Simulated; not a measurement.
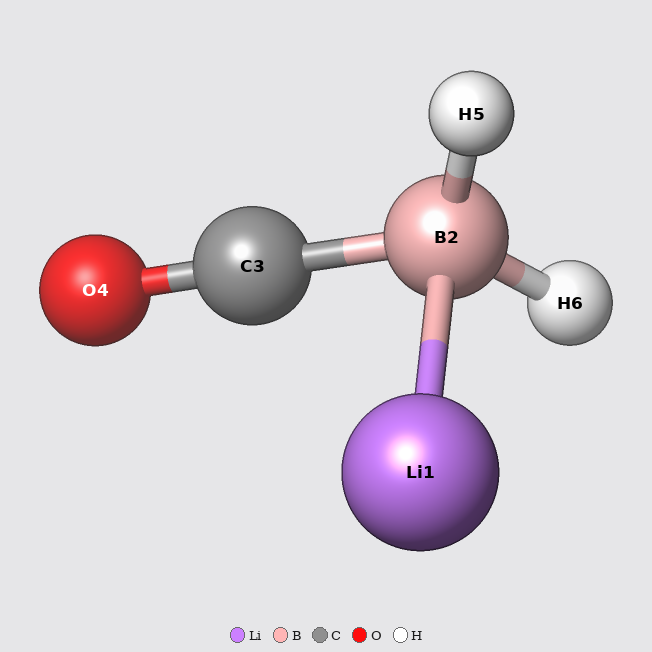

Numbered structure. The geometry was computed by an optimisation with PBE0-D4/def2-TZVP. No frequency run is at hand to confirm it as a minimum.

Which atoms are bonded, and how long are the bonds?

```csv
bond,length (Å)
Li1–B2,2.140
B2–C3,1.438
B2–H5,1.202
B2–H6,1.202
C3–O4,1.165
```

The PBE0-D4/def2-TZVP run behind this (6 atoms in its input) needed 17 s of wall time on 2 threads of Arm Neoverse N1. The host was shared, so the time is rough. The program was a development build.
